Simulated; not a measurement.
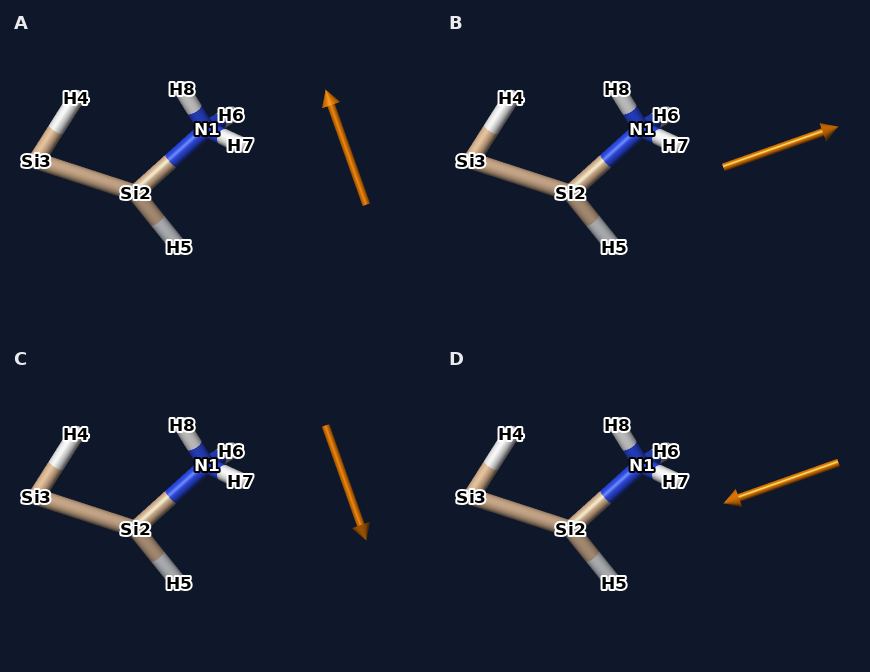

The same molecule four times, each with an arrow. The computed structure is the end point of a PBE0-D4/def2-TZVP optimisation. No frequency run is at hand to confirm it as a minimum. Method: RKS PBE0-D4/def2-TZVP.

Question: Which arrow points along the dipole moment, from the negative to the positive end?

Answer: B. The dipole moment is 7.32 D; it points from the side of Si3 to the side of H6, H7 (the outermost atoms at the two ends).

The PBE0-D4/def2-TZVP run behind this (8 atoms in its input) needed 13 s (wall time) on 2 threads of Arm Neoverse V2. The host was shared, so the time is rough. The program was a development build.
